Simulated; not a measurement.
Molecular dynamics of CH6BN (part 1 of 3)

CH6BN, computed with RKS B3LYP-D4/def2-SVPD.

It belongs to a series of runs on one base structure; here: dynamics from the highest image of the converged band. Figures and captions count atoms from 1; the log counts them from 0 in places.

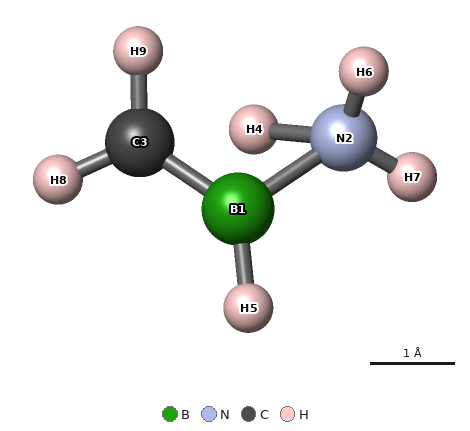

Fig. 1: The starting structure (ball-and-stick view, seen on its broad side; atoms are numbered from 1 in the order of the input).

Key numbers

| quantity | value |
| --- | --- |
| outcome | finished |
| mean temperature over the second half | 1873 K |
| trajectory | 200 steps, 100 fs |
| ensemble | nve |
| temperature in the input | 100.0 K |
| time step | 0.5 fs |
| potential energy (last step) | −3299.2953 eV |
| mean-field energy (last step) | −3299.1226 eV |
| largest force (length of the vector) (last step) | 10.067 eV/Å |
| hardware | 2 threads of Intel Xeon (Sapphire Rapids), 16 GiB of memory available, shared host |
| wall time | 6.4 min (CPU time 12 min) |
| peak memory | 0.2 GiB |

Notes

So short a trajectory is not equilibrated.

The input
```yaml
crystal:
  periodic: [false, false, false]
  atoms:
    - { symbol: B, position_ang: [-0.52728, 0.421188, -0.236208] }
    - { symbol: "N", position_ang: [0.448917, 0.564194, 0.98294] }
    - { symbol: C, position_ang: [-0.101121, -0.736688, -1.020368] }
    - { symbol: H, position_ang: [0.125432, -0.633231, 0.537923] }
    - { symbol: H, position_ang: [-1.592791, 0.969851, -0.182757] }
    - { symbol: H, position_ang: [1.403124, 0.876315, 0.829807] }
    - { symbol: H, position_ang: [0.079339, 0.89376, 1.866433] }
    - { symbol: H, position_ang: [-0.765362, -1.24369, -1.724016] }
    - { symbol: H, position_ang: [0.929841, -1.111798, -1.053754] }
basis:
  gaussian: { orbitals: def2-SVPD }
hamiltonian:
  xc: b3lyp
  dispersion: d4
md:
  timestep: 0.5
  n_steps: 200
  ensemble: nve
  temperature: 100.0
  initial_velocities: maxwell_boltzmann
  seed: 4891
```

Run as:
```bash
dft run input.yaml --threads 2 --pin off --max-ram 3072MiB --backend cpu --events-out ev --progress --plain --runs-dir out
```

Output
```
Engine: dft, x86_64-unknown-linux-gnu
Functional definition: B3LYP
  parameter a0 = 0.2
  parameter ax = 0.72
  parameter ac = 0.81
  exchange = (1 - a0 - ax)*slater_x + ax*b88_x + a0*exact_x
  correlation = (1 - ac)*vwn_rpa_c + ac*lyp_c
887 factors; their error is unknown
mean field evaluation 1: about -3288.6542 eV, gradient 6.1e1 eV
mean field evaluation 2: about -3280.8807 eV, gradient 7.9e1 eV
mean field evaluation 4: about -3297.3243 eV, gradient 2.5e0 eV
mean field evaluation 8: about -3297.3436 eV, gradient 6.7e-2 eV
mean field evaluation 16: about -3297.3237 eV, gradient 5.9e-5 eV
mean field -3297.32371700 eV, -121.1744115935 hartree, gradient 5.9e-5 eV, S^2 0.000000; 0 other end points of the search recorded, 0 dependent functions left out
the calculation of the forces begins
reference -3297.32395189 eV, -121.1744202256 hartree; 12, 12 occupied and 96, 96 virtual orbitals, 887 factors
md step     0: t =     0.00 fs  T =   100.0 K  F+E_penalty+E_count = -3297.50213862 eV  E_kin = 0.090482 eV  conserved = -3297.41165662 eV  (29 SCF iters)
these checks for a lower state are left out or cut short: starts, cluster_reference, orbital_swaps, neighbouring_geometries, increment
887 factors; their error is unknown
mean field -3297.32252202 eV, -121.1743676789 hartree, gradient 1.5e-5 eV, S^2 0.000000; 0 other end points of the search recorded, 0 dependent functions left out
the calculation of the forces begins
reference -3297.32275666 eV, -121.1743763014 hartree; 12, 12 occupied and 96, 96 virtual orbitals, 887 factors
md step     1: t =     0.50 fs  T =    98.7 K  F+E_penalty+E_count = -3297.50093526 eV  E_kin = 0.089307 eV  conserved = -3297.41162825 eV  (33 SCF iters)
[... from here on the SCF iterations and repeated set-up lines of each step are left out, up to the last step ...]
md step     2: t =     1.00 fs  T =    96.0 K  F+E_penalty+E_count = -3297.49843599 eV  E_kin = 0.086880 eV  conserved = -3297.41155646 eV  (33 SCF iters)
md step     3: t =     1.50 fs  T =    93.2 K  F+E_penalty+E_count = -3297.49575519 eV  E_kin = 0.084291 eV  conserved = -3297.41146400 eV  (33 SCF iters)
md step     4: t =     2.00 fs  T =    91.7 K  F+E_penalty+E_count = -3297.49433562 eV  E_kin = 0.082958 eV  conserved = -3297.41137771 eV  (33 SCF iters)
md step     5: t =     2.50 fs  T =    93.1 K  F+E_penalty+E_count = -3297.49553273 eV  E_kin = 0.084216 eV  conserved = -3297.41131636 eV  (34 SCF iters)
md step     6: t =     3.00 fs  T =    98.4 K  F+E_penalty+E_count = -3297.50032607 eV  E_kin = 0.089045 eV  conserved = -3297.41128123 eV  (34 SCF iters)
md step     7: t =     3.50 fs  T =   108.4 K  F+E_penalty+E_count = -3297.50930154 eV  E_kin = 0.098047 eV  conserved = -3297.41125419 eV  (33 SCF iters)
md step     8: t =     4.00 fs  T =   123.5 K  F+E_penalty+E_count = -3297.52293435 eV  E_kin = 0.111730 eV  conserved = -3297.41120447 eV  (34 SCF iters)
md step     9: t =     4.50 fs  T =   144.7 K  F+E_penalty+E_count = -3297.54207220 eV  E_kin = 0.130971 eV  conserved = -3297.41110072 eV  (33 SCF iters)
md step    10: t =     5.00 fs  T =   174.1 K  F+E_penalty+E_count = -3297.56843410 eV  E_kin = 0.157511 eV  conserved = -3297.41092338 eV  (33 SCF iters)
md step    11: t =     5.50 fs  T =   214.7 K  F+E_penalty+E_count = -3297.60492508 eV  E_kin = 0.194261 eV  conserved = -3297.41066439 eV  (33 SCF iters, 3 dispersion substeps)
md step    12: t =     6.00 fs  T =   271.1 K  F+E_penalty+E_count = -3297.65563203 eV  E_kin = 0.245280 eV  conserved = -3297.41035244 eV  (33 SCF iters, 3 dispersion substeps)
md step    13: t =     6.50 fs  T =   348.6 K  F+E_penalty+E_count = -3297.72549095 eV  E_kin = 0.315459 eV  conserved = -3297.41003223 eV  (34 SCF iters, 3 dispersion substeps)
md step    14: t =     7.00 fs  T =   453.4 K  F+E_penalty+E_count = -3297.81996958 eV  E_kin = 0.410205 eV  conserved = -3297.40976492 eV  (34 SCF iters, 3 dispersion substeps)
md step    15: t =     7.50 fs  T =   591.2 K  F+E_penalty+E_count = -3297.94458848 eV  E_kin = 0.534931 eV  conserved = -3297.40965762 eV  (34 SCF iters, 3 dispersion substeps)
md step    16: t =     8.00 fs  T =   765.8 K  F+E_penalty+E_count = -3298.10277997 eV  E_kin = 0.692908 eV  conserved = -3297.40987219 eV  (33 SCF iters, 3 dispersion substeps)
md step    17: t =     8.50 fs  T =   975.3 K  F+E_penalty+E_count = -3298.29302923 eV  E_kin = 0.882456 eV  conserved = -3297.41057310 eV  (30 SCF iters, 3 dispersion substeps)
md step    18: t =     9.00 fs  T =  1210.3 K  F+E_penalty+E_count = -3298.50698989 eV  E_kin = 1.095146 eV  conserved = -3297.41184383 eV  (34 SCF iters, 3 dispersion substeps)
md step    19: t =     9.50 fs  T =  1453.6 K  F+E_penalty+E_count = -3298.72871551 eV  E_kin = 1.315202 eV  conserved = -3297.41351329 eV  (33 SCF iters, 3 dispersion substeps)
md step    20: t =    10.00 fs  T =  1682.3 K  F+E_penalty+E_count = -3298.93718349 eV  E_kin = 1.522212 eV  conserved = -3297.41497181 eV  (33 SCF iters, 3 dispersion substeps)
md step    21: t =    10.50 fs  T =  1878.0 K  F+E_penalty+E_count = -3299.11457704 eV  E_kin = 1.699254 eV  conserved = -3297.41532321 eV  (33 SCF iters, 3 dispersion substeps)
md step    22: t =    11.00 fs  T =  2037.7 K  F+E_penalty+E_count = -3299.25789730 eV  E_kin = 1.843714 eV  conserved = -3297.41418316 eV  (33 SCF iters, 5 dispersion substeps)
md step    23: t =    11.50 fs  T =  2177.5 K  F+E_penalty+E_count = -3299.38295186 eV  E_kin = 1.970277 eV  conserved = -3297.41267532 eV  (32 SCF iters, 5 dispersion substeps)
md step    24: t =    12.00 fs  T =  2316.7 K  F+E_penalty+E_count = -3299.50900061 eV  E_kin = 2.096205 eV  conserved = -3297.41279527 eV  (31 SCF iters, 5 dispersion substeps)
md step    25: t =    12.50 fs  T =  2452.1 K  F+E_penalty+E_count = -3299.63371671 eV  E_kin = 2.218735 eV  conserved = -3297.41498121 eV  (30 SCF iters, 5 dispersion substeps)
md step    26: t =    13.00 fs  T =  2554.1 K  F+E_penalty+E_count = -3299.72837198 eV  E_kin = 2.310959 eV  conserved = -3297.41741315 eV  (29 SCF iters, 5 dispersion substeps)
md step    27: t =    13.50 fs  T =  2589.1 K  F+E_penalty+E_count = -3299.76098248 eV  E_kin = 2.342681 eV  conserved = -3297.41830128 eV  (30 SCF iters, 5 dispersion substeps)
md step    28: t =    14.00 fs  T =  2544.5 K  F+E_penalty+E_count = -3299.71976926 eV  E_kin = 2.302280 eV  conserved = -3297.41748896 eV  (30 SCF iters, 5 dispersion substeps)
md step    29: t =    14.50 fs  T =  2431.8 K  F+E_penalty+E_count = -3299.61617704 eV  E_kin = 2.200352 eV  conserved = -3297.41582489 eV  (30 SCF iters, 5 dispersion substeps)
md step    30: t =    15.00 fs  T =  2276.6 K  F+E_penalty+E_count = -3299.47401561 eV  E_kin = 2.059896 eV  conserved = -3297.41411944 eV  (30 SCF iters, 5 dispersion substeps)
md step    31: t =    15.50 fs  T =  2106.1 K  F+E_penalty+E_count = -3299.31840266 eV  E_kin = 1.905638 eV  conserved = -3297.41276496 eV  (31 SCF iters, 5 dispersion substeps)
md step    32: t =    16.00 fs  T =  1943.0 K  F+E_penalty+E_count = -3299.16994071 eV  E_kin = 1.758107 eV  conserved = -3297.41183381 eV  (31 SCF iters, 5 dispersion substeps)
md step    33: t =    16.50 fs  T =  1803.1 K  F+E_penalty+E_count = -3299.04270082 eV  E_kin = 1.631446 eV  conserved = -3297.41125469 eV  (31 SCF iters, 5 dispersion substeps)
md step    34: t =    17.00 fs  T =  1695.5 K  F+E_penalty+E_count = -3298.94498094 eV  E_kin = 1.534085 eV  conserved = -3297.41089562 eV  (32 SCF iters, 5 dispersion substeps)
md step    35: t =    17.50 fs  T =  1626.0 K  F+E_penalty+E_count = -3298.88194599 eV  E_kin = 1.471277 eV  conserved = -3297.41066901 eV  (32 SCF iters, 5 dispersion substeps)
md step    36: t =    18.00 fs  T =  1598.9 K  F+E_penalty+E_count = -3298.85722693 eV  E_kin = 1.446708 eV  conserved = -3297.41051845 eV  (32 SCF iters, 5 dispersion substeps)
md step    37: t =    18.50 fs  T =  1617.1 K  F+E_penalty+E_count = -3298.87357145 eV  E_kin = 1.463144 eV  conserved = -3297.41042697 eV  (30 SCF iters, 5 dispersion substeps)
md step    38: t =    19.00 fs  T =  1682.5 K  F+E_penalty+E_count = -3298.93277766 eV  E_kin = 1.522374 eV  conserved = -3297.41040375 eV  (30 SCF iters, 5 dispersion substeps)
md step    39: t =    19.50 fs  T =  1795.9 K  F+E_penalty+E_count = -3299.03544774 eV  E_kin = 1.624964 eV  conserved = -3297.41048412 eV  (30 SCF iters, 5 dispersion substeps)
md step    40: t =    20.00 fs  T =  1956.1 K  F+E_penalty+E_count = -3299.18070633 eV  E_kin = 1.769954 eV  conserved = -3297.41075202 eV  (30 SCF iters, 5 dispersion substeps)
md step    41: t =    20.50 fs  T =  2159.3 K  F+E_penalty+E_count = -3299.36510026 eV  E_kin = 1.953740 eV  conserved = -3297.41136024 eV  (30 SCF iters, 5 dispersion substeps)
md step    42: t =    21.00 fs  T =  2396.0 K  F+E_penalty+E_count = -3299.58049951 eV  E_kin = 2.167957 eV  conserved = -3297.41254251 eV  (29 SCF iters, 5 dispersion substeps)
md step    43: t =    21.50 fs  T =  2647.4 K  F+E_penalty+E_count = -3299.81005514 eV  E_kin = 2.395408 eV  conserved = -3297.41464726 eV  (30 SCF iters, 5 dispersion substeps)
md step    44: t =    22.00 fs  T =  2879.1 K  F+E_penalty+E_count = -3300.02302406 eV  E_kin = 2.605043 eV  conserved = -3297.41798146 eV  (29 SCF iters, 5 dispersion substeps)
md step    45: t =    22.50 fs  T =  3039.4 K  F+E_penalty+E_count = -3300.17256833 eV  E_kin = 2.750151 eV  conserved = -3297.42241762 eV  (29 SCF iters, 3 dispersion substeps)
md step    46: t =    23.00 fs  T =  3066.2 K  F+E_penalty+E_count = -3300.20076009 eV  E_kin = 2.774336 eV  conserved = -3297.42642415 eV  (30 SCF iters, 5 dispersion substeps)
md step    47: t =    23.50 fs  T =  2916.0 K  F+E_penalty+E_count = -3300.06458572 eV  E_kin = 2.638489 eV  conserved = -3297.42609669 eV  (29 SCF iters, 5 dispersion substeps)
md step    48: t =    24.00 fs  T =  2624.9 K  F+E_penalty+E_count = -3299.79262438 eV  E_kin = 2.375103 eV  conserved = -3297.41752170 eV  (29 SCF iters, 5 dispersion substeps)
md step    49: t =    24.50 fs  T =  2348.1 K  F+E_penalty+E_count = -3299.52982480 eV  E_kin = 2.124639 eV  conserved = -3297.40518589 eV  (29 SCF iters, 5 dispersion substeps)
md step    50: t =    25.00 fs  T =  2273.2 K  F+E_penalty+E_count = -3299.45960714 eV  E_kin = 2.056796 eV  conserved = -3297.40281128 eV  (30 SCF iters, 5 dispersion substeps)
md step    51: t =    25.50 fs  T =  2434.9 K  F+E_penalty+E_count = -3299.61643533 eV  E_kin = 2.203178 eV  conserved = -3297.41325724 eV  (29 SCF iters, 5 dispersion substeps)
md step    52: t =    26.00 fs  T =  2679.6 K  F+E_penalty+E_count = -3299.84815479 eV  E_kin = 2.424554 eV  conserved = -3297.42360097 eV  (29 SCF iters, 5 dispersion substeps)
md step    53: t =    26.50 fs  T =  2831.7 K  F+E_penalty+E_count = -3299.98818625 eV  E_kin = 2.562169 eV  conserved = -3297.42601749 eV  (29 SCF iters, 5 dispersion substeps)
md step    54: t =    27.00 fs  T =  2822.6 K  F+E_penalty+E_count = -3299.97687582 eV  E_kin = 2.553917 eV  conserved = -3297.42295843 eV  (29 SCF iters, 5 dispersion substeps)
md step    55: t =    27.50 fs  T =  2677.2 K  F+E_penalty+E_count = -3299.84100798 eV  E_kin = 2.422341 eV  conserved = -3297.41866667 eV  (30 SCF iters, 5 dispersion substeps)
md step    56: t =    28.00 fs  T =  2453.1 K  F+E_penalty+E_count = -3299.63480367 eV  E_kin = 2.219627 eV  conserved = -3297.41517643 eV  (30 SCF iters, 5 dispersion substeps)
md step    57: t =    28.50 fs  T =  2203.6 K  F+E_penalty+E_count = -3299.40668756 eV  E_kin = 1.993846 eV  conserved = -3297.41284120 eV  (30 SCF iters, 5 dispersion substeps)
md step    58: t =    29.00 fs  T =  1966.5 K  F+E_penalty+E_count = -3299.19077594 eV  E_kin = 1.779363 eV  conserved = -3297.41141336 eV  (29 SCF iters, 5 dispersion substeps)
md step    59: t =    29.50 fs  T =  1765.8 K  F+E_penalty+E_count = -3299.00831755 eV  E_kin = 1.597748 eV  conserved = -3297.41056927 eV  (31 SCF iters, 5 dispersion substeps)
md step    60: t =    30.00 fs  T =  1615.3 K  F+E_penalty+E_count = -3298.87161200 eV  E_kin = 1.461537 eV  conserved = -3297.41007478 eV  (31 SCF iters, 5 dispersion substeps)
md step    61: t =    30.50 fs  T =  1523.0 K  F+E_penalty+E_count = -3298.78783115 eV  E_kin = 1.378011 eV  conserved = -3297.40982049 eV  (31 SCF iters, 5 dispersion substeps)
md step    62: t =    31.00 fs  T =  1493.1 K  F+E_penalty+E_count = -3298.76074457 eV  E_kin = 1.350962 eV  conserved = -3297.40978280 eV  (31 SCF iters, 5 dispersion substeps)
md step    63: t =    31.50 fs  T =  1526.2 K  F+E_penalty+E_count = -3298.79090085 eV  E_kin = 1.380907 eV  conserved = -3297.40999372 eV  (31 SCF iters, 5 dispersion substeps)
md step    64: t =    32.00 fs  T =  1618.7 K  F+E_penalty+E_count = -3298.87516168 eV  E_kin = 1.464632 eV  conserved = -3297.41053002 eV  (31 SCF iters, 5 dispersion substeps)
md step    65: t =    32.50 fs  T =  1761.8 K  F+E_penalty+E_count = -3299.00564710 eV  E_kin = 1.594114 eV  conserved = -3297.41153263 eV  (31 SCF iters, 5 dispersion substeps)
md step    66: t =    33.00 fs  T =  1938.6 K  F+E_penalty+E_count = -3299.16727781 eV  E_kin = 1.754059 eV  conserved = -3297.41321872 eV  (30 SCF iters, 5 dispersion substeps)
md step    67: t =    33.50 fs  T =  2120.5 K  F+E_penalty+E_count = -3299.33444448 eV  E_kin = 1.918646 eV  conserved = -3297.41579866 eV  (29 SCF iters, 5 dispersion substeps)
md step    68: t =    34.00 fs  T =  2265.6 K  F+E_penalty+E_count = -3299.46915935 eV  E_kin = 2.049934 eV  conserved = -3297.41922548 eV  (30 SCF iters, 5 dispersion substeps)
md step    69: t =    34.50 fs  T =  2322.2 K  F+E_penalty+E_count = -3299.52375166 eV  E_kin = 2.101180 eV  conserved = -3297.42257199 eV  (29 SCF iters, 5 dispersion substeps)
md step    70: t =    35.00 fs  T =  2247.3 K  F+E_penalty+E_count = -3299.45668327 eV  E_kin = 2.033394 eV  conserved = -3297.42328900 eV  (31 SCF iters, 5 dispersion substeps)
md step    71: t =    35.50 fs  T =  2046.3 K  F+E_penalty+E_count = -3299.26978930 eV  E_kin = 1.851527 eV  conserved = -3297.41826220 eV  (30 SCF iters, 5 dispersion substeps)
md step    72: t =    36.00 fs  T =  1810.1 K  F+E_penalty+E_count = -3299.04674162 eV  E_kin = 1.637780 eV  conserved = -3297.40896159 eV  (31 SCF iters, 5 dispersion substeps)
md step    73: t =    36.50 fs  T =  1678.3 K  F+E_penalty+E_count = -3298.92294824 eV  E_kin = 1.518557 eV  conserved = -3297.40439148 eV  (30 SCF iters, 5 dispersion substeps)
md step    74: t =    37.00 fs  T =  1715.5 K  F+E_penalty+E_count = -3298.96217964 eV  E_kin = 1.552197 eV  conserved = -3297.40998230 eV  (31 SCF iters, 5 dispersion substeps)
md step    75: t =    37.50 fs  T =  1843.7 K  F+E_penalty+E_count = -3299.08681161 eV  E_kin = 1.668224 eV  conserved = -3297.41858744 eV  (31 SCF iters, 5 dispersion substeps)
md step    76: t =    38.00 fs  T =  1931.3 K  F+E_penalty+E_count = -3299.16968041 eV  E_kin = 1.747524 eV  conserved = -3297.42215641 eV  (30 SCF iters, 5 dispersion substeps)
md step    77: t =    38.50 fs  T =  1907.8 K  F+E_penalty+E_count = -3299.14673477 eV  E_kin = 1.726206 eV  conserved = -3297.42052874 eV  (28 SCF iters, 5 dispersion substeps)
md step    78: t =    39.00 fs  T =  1781.8 K  F+E_penalty+E_count = -3299.02921805 eV  E_kin = 1.612179 eV  conserved = -3297.41703937 eV  (31 SCF iters, 5 dispersion substeps)
md step    79: t =    39.50 fs  T =  1599.1 K  F+E_penalty+E_count = -3298.86083039 eV  E_kin = 1.446875 eV  conserved = -3297.41395557 eV  (33 SCF iters, 5 dispersion substeps)
md step    80: t =    40.00 fs  T =  1405.9 K  F+E_penalty+E_count = -3298.68398370 eV  E_kin = 1.272047 eV  conserved = -3297.41193684 eV  (32 SCF iters, 5 dispersion substeps)
md step    81: t =    40.50 fs  T =  1234.7 K  F+E_penalty+E_count = -3298.52799498 eV  E_kin = 1.117143 eV  conserved = -3297.41085152 eV  (34 SCF iters, 5 dispersion substeps)
md step    82: t =    41.00 fs  T =  1103.8 K  F+E_penalty+E_count = -3298.40915501 eV  E_kin = 0.998785 eV  conserved = -3297.41037002 eV  (34 SCF iters, 5 dispersion substeps)
md step    83: t =    41.50 fs  T =  1021.4 K  F+E_penalty+E_count = -3298.33440750 eV  E_kin = 0.924200 eV  conserved = -3297.41020790 eV  (31 SCF iters, 5 dispersion substeps)
md step    84: t =    42.00 fs  T =   989.8 K  F+E_penalty+E_count = -3298.30584296 eV  E_kin = 0.895633 eV  conserved = -3297.41020991 eV  (33 SCF iters, 5 dispersion substeps)
```
